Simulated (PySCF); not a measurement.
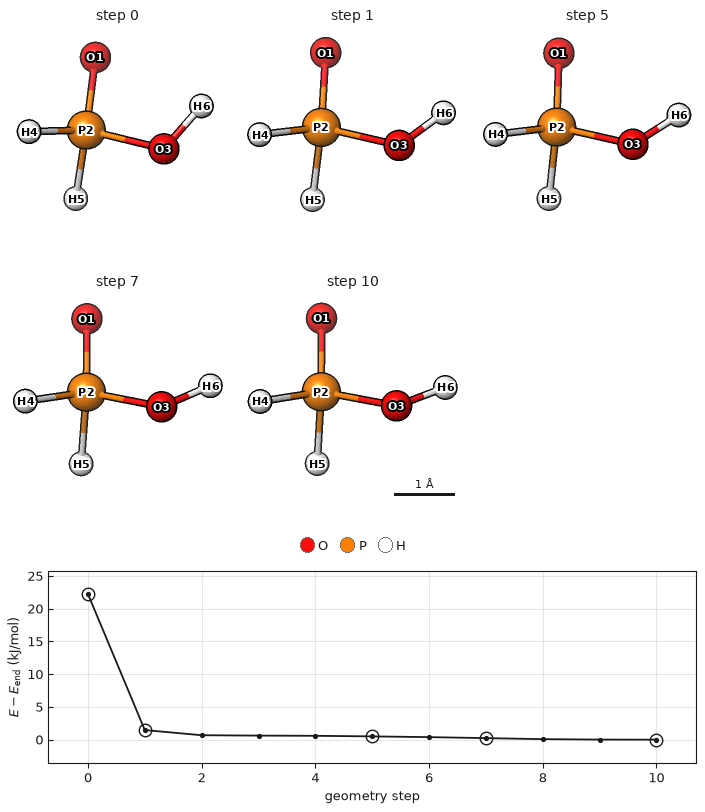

Frames of a relaxation of PH3O2, marked on the history of the run. Style: ball-and-stick. Shown at a tilt.

The start comes from GFN2-xTB. Its atoms were then displaced at random by about 0.01 Å.

Theory: PBE0-D3(BJ)/def2-SVP geometry optimisation, gas phase in PySCF 2.14.0, density-fitted response routines. 

### What happens along the run?

After 10 geometry steps the energy has fallen by 22.2 kJ/mol. The atom that moves furthest after the best rigid fit is H6 (0.31 Å). Largest moves by element: H 0.31 Å, O 0.22 Å, P 0.07 Å. Near-neighbour distances that change, for instance: P2–H4 1.366 → 1.418 Å, O1–P2 1.436 → 1.481 Å, P2–O3 1.582 → 1.623 Å, P2–H5 1.389 → 1.424 Å. Bond angles that change, for instance: O1–P2–O3 110.6° → 117.1°, O3–P2–H4 101.9° → 98.0°, P2–O3–H6 107.5° → 111.1°. Among other motions, groups turn about P2–O3 by about 40°. From step 0 to 1: H6 moves most (0.17 Å), energy −20.8 kJ/mol. From step 1 to 5: H6 moves most (0.04 Å), energy −0.97 kJ/mol. From step 5 to 7: H6 moves most (0.09 Å), energy −0.26 kJ/mol. From step 7 to 10: H6 moves most (0.03 Å), energy −0.24 kJ/mol.

```
step  E − E(0), kJ/mol
   0              0.00
   1            -20.77
   2            -21.56
   3            -21.62
   4            -21.65
   5            -21.74
   6            -21.85
   7            -22.00
   8            -22.16
   9            -22.23
  10            -22.24
```

The PBE0-D3(BJ)/def2-SVP geometry optimisation behind this (6 atoms in its input) took 11 s of wall time on one thread of Arm Neoverse V1, with a peak memory of 0.29 GiB. The host was shared, so the time is rough.
